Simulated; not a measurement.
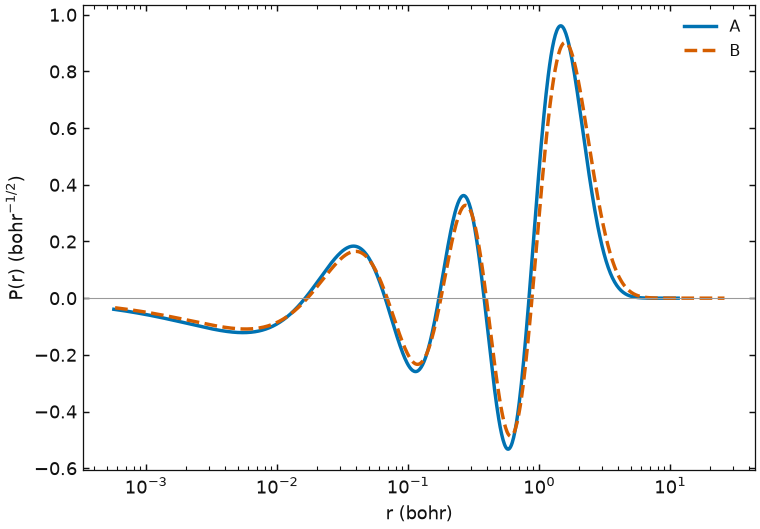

Two nuclei with the same 87 electrons, [Rn] 7s1 (high spin), were computed: Ac²⁺; Fr. Method: scalar-relativistic Kohn-Sham, LDA (Slater exchange, VWN5 correlation), spin-polarised, spherical densities, finite nucleus; computed with the in-house radial solver.

The plot shows P(r) = r R(r) of the 6s up orbital in both runs (large components where relativistic).

Assign A and B.

Answer. A is Ac²⁺ (⟨r⟩ = 1.59 bohr, eigenvalue −54.9 eV); B is Fr (⟨r⟩ = 1.76 bohr, eigenvalue −28.6 eV). The larger nuclear charge pulls the orbital in.

Time and hardware: of two timed runs behind this, the shorter took 6.2 s of wall time and the longer 7.5 s, on one thread (processor not recorded).
